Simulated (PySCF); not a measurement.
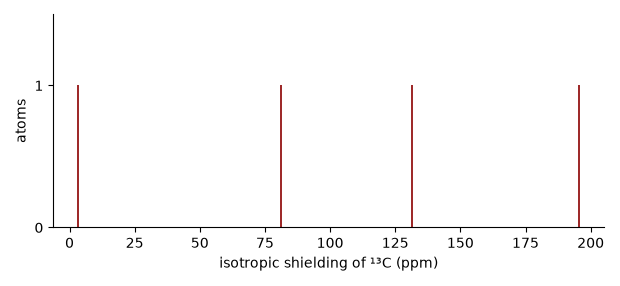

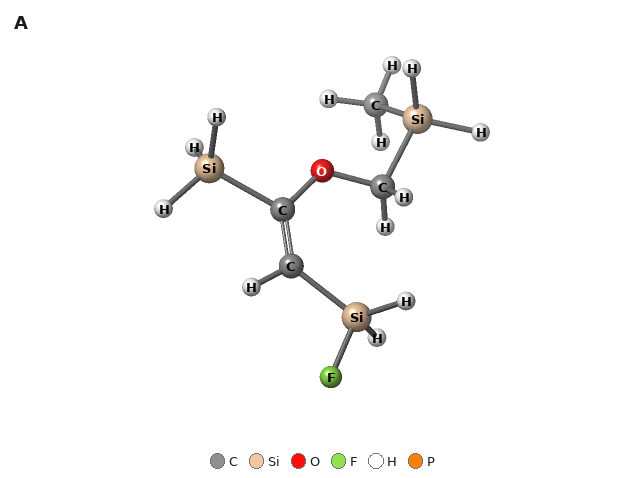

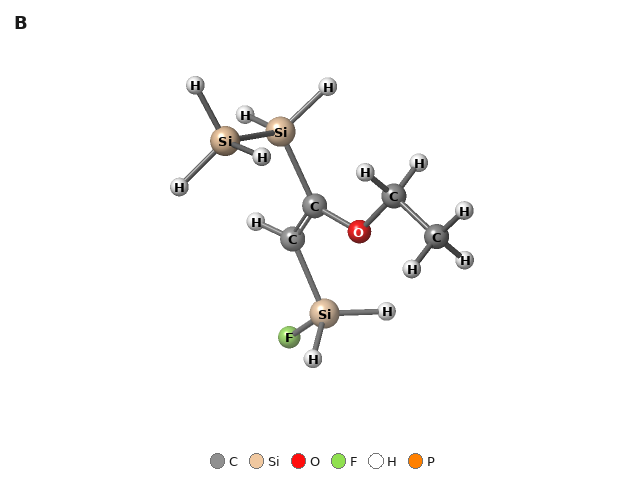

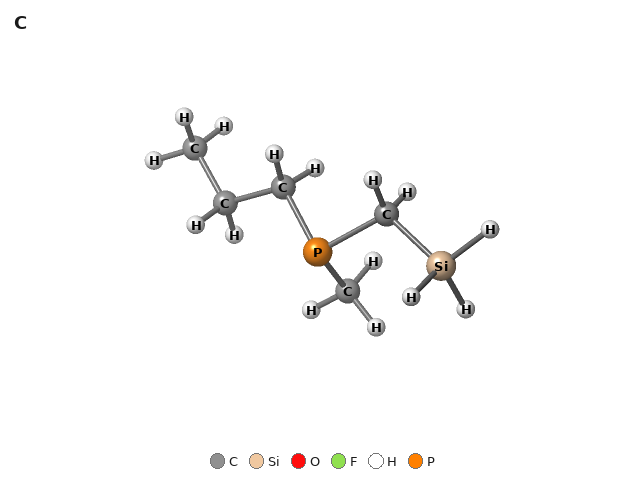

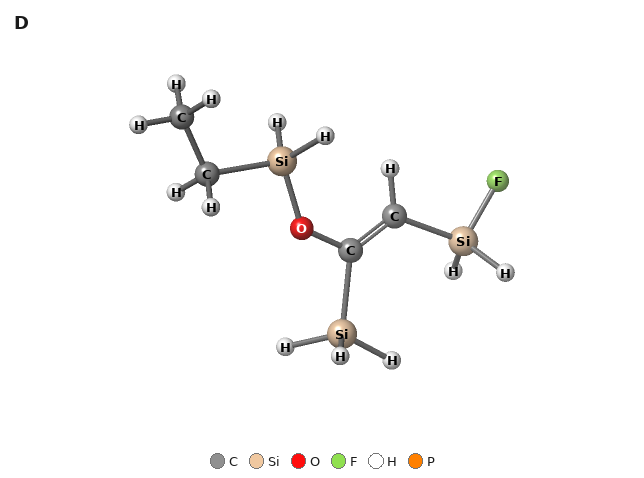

The sticks are computed shieldings of one of the molecules, for one fixed geometry (GFN2-xTB) with near-equal lines merged to their mean. Low shielding means a high chemical shift. Method: GIAO PBE0/pcSseg-1 NMR shielding, non-relativistic, gas phase (PySCF 2.14.0).

> Which molecule gives this pattern?

A, `C[SiH2]CO/C([SiH3])=C\[SiH2]F`. Its 4 C atoms give lines at 3.3, 81.0, 131.6, 195.5 ppm.

The geometry is semi-empirical. Around P, Si such bond lengths and angles can be off by a tenth of an ångström or more and by several degrees, and values that hang on the shape move with them.

Run times: 4 timed runs behind this (PBE0/pcSseg-1 NMR shielding; inputs of 22 atoms) needed 24 to 66 s of wall time each, on one thread of AMD EPYC 9R45 or Arm Neoverse V1. The hosts were shared with other jobs, which can slow a run.
